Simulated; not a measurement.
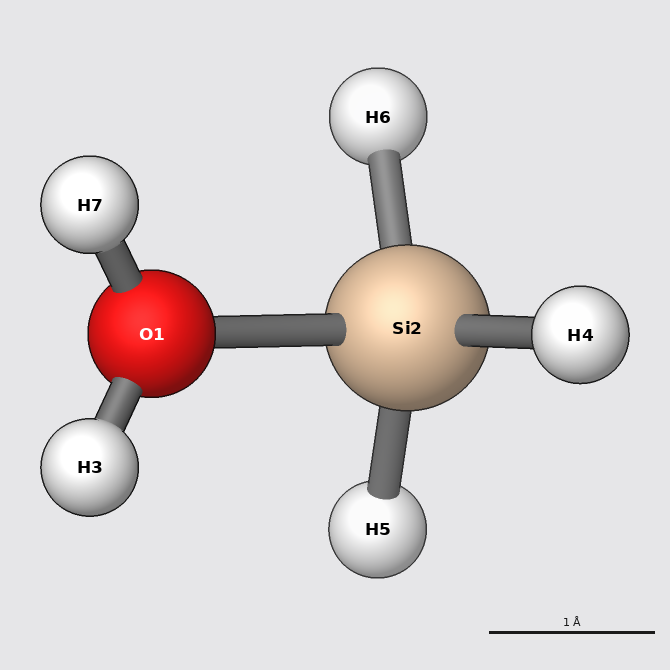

The view is orthographic, and the bar gives the scale. The species has charge +1 and is a spin singlet. The geometry was computed by an optimisation with PBE0-D4/def2-TZVP. No frequency run is at hand to confirm it as a minimum.

Reconstruct the coordinates (Å) as seen: x to the right, y up, z towards the viewer, origin at the mean of the atomic positions.

```xyz
7
H5OSi
O   -0.88  -0.02   0.50
Si   0.67   0.02  -0.46
H   -1.26  -0.83   0.87
H    1.73  -0.03   0.56
H    0.49  -1.21  -1.25
H    0.50   1.30  -1.15
H   -1.26   0.77   0.93
```

The PBE0-D4/def2-TZVP run behind this (7 atoms in its input) took 6 s on 2 threads of Arm Neoverse V2. The host was shared, so the time is rough. The program was a development build.
